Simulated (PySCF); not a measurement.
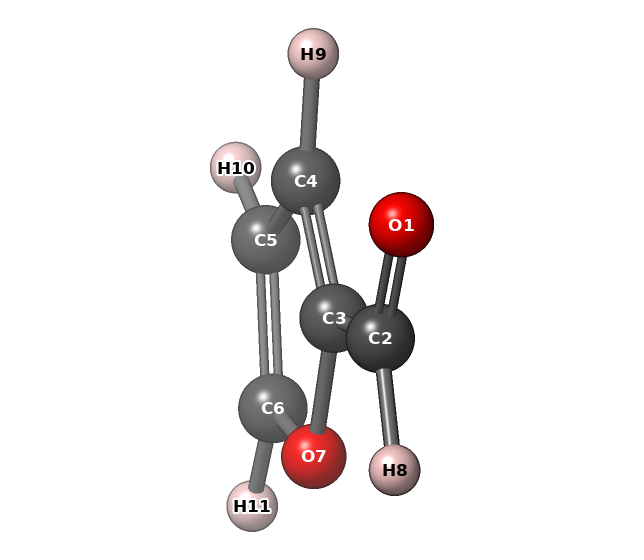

C3 lies behind C2. The molecule seen a little off the C2–C3 bond, C2 in front. Atoms fade into the background with distance from the viewer. Computed geometry: PBE0-D3(BJ)/def2-SVP optimisation. No frequency run is at hand to confirm it as a minimum.

> What is the torsion angle O1–C2–C3–O7? The sign is positive where the front bond must turn clockwise to cover the back bond.

180°, antiperiplanar (anti).

Cost: the PBE0-D3(BJ)/def2-SVP geometry optimisation behind this (11 atoms in its input) took 33 s (wall time) on one thread (processor not recorded).
